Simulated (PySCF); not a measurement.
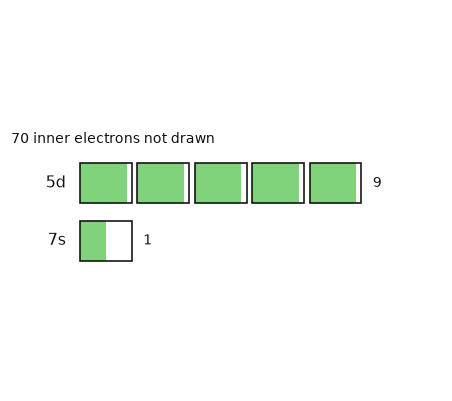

Fig. 1: The outer shells of the nominal configuration: a box for each of the 2l + 1 orbitals, shaded by the share of the shell that is filled, with the electron count at the right.

**Atomic calculation for Pb²⁺**

- system: Pb²⁺, configuration 1s2 2s2 2p6 3s2 3p6 3d10 4s2 4p6 4d10 4f14 5s2 5p6 5d9 6s2 7s1, multiplicity 1.
- method: unrestricted M06, def2-TZVPPD with ECP60, scalar-relativistic core potential (PySCF)

## The input
```python
from pyscf import gto, scf, dft, mp, cc
mol = gto.M(atom="Pb 0 0 0", charge=2, spin=0, symmetry="D2h",
            basis="def2-TZVPPD",
            ecp="def2-TZVPPD")
mf = dft.UKS(mol, xc="M06")
mf.irrep_nelec = {'Ag': (4, 4), 'B1g': (1, 1), 'B2g': (1, 1), 'B3g': (1, 1), 'B1u': (1, 1), 'B2u': (1, 1), 'B3u': (1, 1)}
mf.kernel()
```

The script is an equivalent of what the driver set up; the driver started from orbitals of its own, so the log can be shorter than this script's would be, and it computed the properties (radii, ⟨L²⟩, response) afterwards. It held the occupations shell by shell, which the script's counts by irreducible representation don't always enforce.

## The program's output (extracts)
```
damping factor = 0
level_shift factor = 0
DIIS = <class 'pyscf.scf.diis.CDIIS'>
diis_start_cycle = 1
diis_space = 10
diis_damp = 0
SCF conv_tol = 1e-09
SCF conv_tol_grad = None
number electrons alpha = 10  beta = 10
XC functionals = M06
    Y. Zhao and D. G. Truhlar.,  Theor. Chem. Acc. 120, 215 (2008)
    Y. Zhao and D. G. Truhlar.,  Theor. Chem. Acc. 120, 215 (2008)
cycle= 1 E= -190.928946479244  delta_E= -0.00716  |g|= 0.00828  |ddm|= 1.04
cycle= 2 E= -190.929042190417  delta_E= -9.57e-05  |g|= 0.00211  |ddm|= 0.146
cycle= 3 E= -190.929074375094  delta_E= -3.22e-05  |g|= 0.00135  |ddm|= 0.0434
cycle= 4 E= -190.929103167929  delta_E= -2.88e-05  |g|= 0.00109  |ddm|= 0.0386
cycle= 5 E= -190.929131409784  delta_E= -2.82e-05  |g|= 0.00109  |ddm|= 0.0456
cycle= 6 E= -190.929134999591  delta_E= -3.59e-06  |g|= 0.00111  |ddm|= 0.00581
cycle= 7 E= -190.928882053022  delta_E= 0.000253  |g|= 0.00481  |ddm|= 0.259
cycle= 8 E= -190.928978623379  delta_E= -9.66e-05  |g|= 0.00306  |ddm|= 0.061
cycle= 9 E= -190.929021693872  delta_E= -4.31e-05  |g|= 0.00244  |ddm|= 0.0358
cycle= 10 E= -190.928767117365  delta_E= 0.000255  |g|= 0.00751  |ddm|= 0.153
[... 85 cycles left out ...]
cycle= 46 E= -191.003362572768  delta_E= -3.9e-05  |g|= 0.182  |ddm|= 1.48
cycle= 47 E= -191.003506606092  delta_E= -0.000144  |g|= 0.182  |ddm|= 1.48
cycle= 48 E= -191.003648426421  delta_E= -0.000142  |g|= 0.182  |ddm|= 1.48
cycle= 49 E= -191.003949586141  delta_E= -0.000301  |g|= 0.182  |ddm|= 1.48
cycle= 50 E= -191.003876785231  delta_E= 7.28e-05  |g|= 0.182  |ddm|= 1.48
cycle= 51 E= -191.004354821238  delta_E= -0.000478  |g|= 0.182  |ddm|= 1.48
cycle= 52 E= -191.004004563778  delta_E= 0.00035  |g|= 0.182  |ddm|= 1.48
cycle= 53 E= -191.004275265521  delta_E= -0.000271  |g|= 0.182  |ddm|= 1.48
cycle= 54 E= -191.00414710185  delta_E= 0.000128  |g|= 0.182  |ddm|= 1.48
cycle= 55 E= -191.004554740611  delta_E= -0.000408  |g|=
```

## What the run reported

| quantity | value |
| --- | --- |
| outcome | not converged |
| total energy (valence electrons, under a core potential) | −191.124359 hartree |
| ⟨S²⟩ | 1.000 |
| ⟨L²⟩ | 3.76 |
| SCF iterations | 170 |
| hardware | 1 CPU thread, shared host |
| CPU time | 44 s (integrals apart) |

## What went wrong

The run did not meet its convergence test in 170 iterations, so its last values are not results. This is not the ground configuration of the species. ⟨S²⟩ is 1.00 where a pure state of this multiplicity has 0.00, so the determinant is spin-contaminated. ⟨L²⟩ departs from that of the intended term, so the determinant mixes terms. Caveats: populations left the configuration by 0.39 electrons.
